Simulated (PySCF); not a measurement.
C$_{5}$H$_{13}$F$_{3}$Si$_{2}$

```yaml
atoms:
  - { symbol: C, position_ang: [-2.2411, -0.6795, 0.5299] }
  - { symbol: C, position_ang: [-1.0465, 0.1334, 1.0095] }
  - { symbol: C, position_ang: [-0.2343, 0.7846, -0.1117] }
  - { symbol: Si, position_ang: [-1.2295, 2.0795, -1.1103] }
  - { symbol: C, position_ang: [0.3994, -0.2383, -1.0673] }
  - { symbol: Si, position_ang: [1.5183, -1.5531, -0.2761] }
  - { symbol: C, position_ang: [2.7890, -0.5956, 0.8532] }
  - { symbol: F, position_ang: [2.2607, -0.1625, 2.0176] }
  - { symbol: F, position_ang: [3.3044, 0.4990, 0.2527] }
  - { symbol: F, position_ang: [3.8455, -1.3630, 1.1929] }
  - { symbol: H, position_ang: [-1.9259, -1.5018, -0.1080] }
  - { symbol: H, position_ang: [-2.9324, -0.0514, -0.0273] }
  - { symbol: H, position_ang: [-2.7733, -1.0998, 1.3806] }
  - { symbol: H, position_ang: [-1.4025, 0.9218, 1.6771] }
  - { symbol: H, position_ang: [-0.3908, -0.5139, 1.6013] }
  - { symbol: H, position_ang: [0.5843, 1.3235, 0.3790] }
  - { symbol: H, position_ang: [-2.0108, 2.9044, -0.1890] }
  - { symbol: H, position_ang: [-0.2820, 2.9030, -1.8635] }
  - { symbol: H, position_ang: [-2.1182, 1.4047, -2.0612] }
  - { symbol: H, position_ang: [1.0002, 0.3104, -1.7994] }
  - { symbol: H, position_ang: [-0.3813, -0.7404, -1.6406] }
  - { symbol: H, position_ang: [0.8926, -2.5148, 0.6304] }
  - { symbol: H, position_ang: [2.3693, -2.2232, -1.2596] }
```

Geometry: GFN2-xTB.

Theory: PBE0/pcSseg-1, SCF density, gas phase, non-relativistic (PySCF 2.14.0).

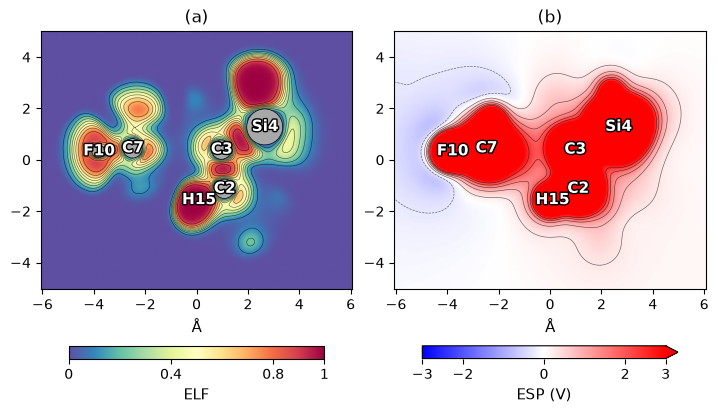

Figure 1. (a) electron localisation function; (b) electrostatic potential on the plane of atoms C3, C2 and H15. Grey discs cover the atomic cores in the ELF map.

Question: Read the bonding off the picture.

Answer:
- The plane passes through C, Si, F and H nuclei.
- C–F (1.35 Å): the ELF peaks at about 0.80 between the atoms (a shared but strongly polarised pair).
- C–C (1.53 Å): the ELF peaks at about 0.95 between the atoms: localised, covalent bonding.
- C–Si (1.91 Å): the ELF peaks at about 0.95 between the atoms (a shared electron pair).
- C–H (1.10 Å): the ELF climbs to about 1 towards the hydrogen, as it does in any bond to H: an ordinary covalent bond to hydrogen.
- The ELF also peaks beside F10, away from the bonds: lone-pair regions.
- In this plane, outside the dense part of the molecule, the potential is most negative (−0.7 V) near F10.

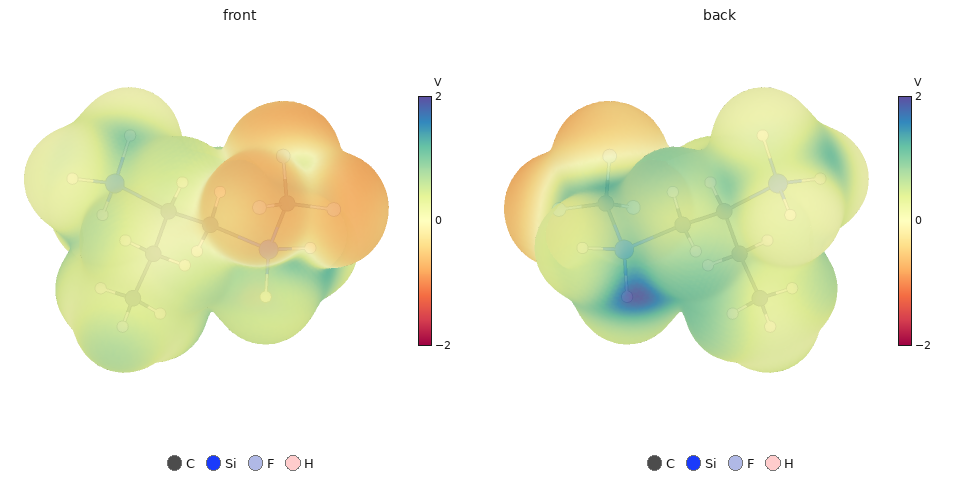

Figure 2. The electrostatic potential painted on the density surface at 0.002 e/bohr³, seen from the front and from behind; the colour scale runs from red (negative) to blue (positive).

Question: Which sites attract a positive test charge, and which a negative one?

Answer: A positive charge is drawn to the negative regions and a negative charge to the positive ones. The most negative region (about −0.8 V) lies over F8, F9 and F10, the most positive (about +1.8 V) over Si6.

Question: What dipole moment does the calculation give?

Answer: Its dipole moment is 2.58 D.

Timing: the PBE0/pcSseg-1 NMR shielding run behind this (23 atoms in its input) took 69 s of wall time on one thread of Arm Neoverse V2, with a peak memory of 1.1 GiB. The host was shared with other jobs.
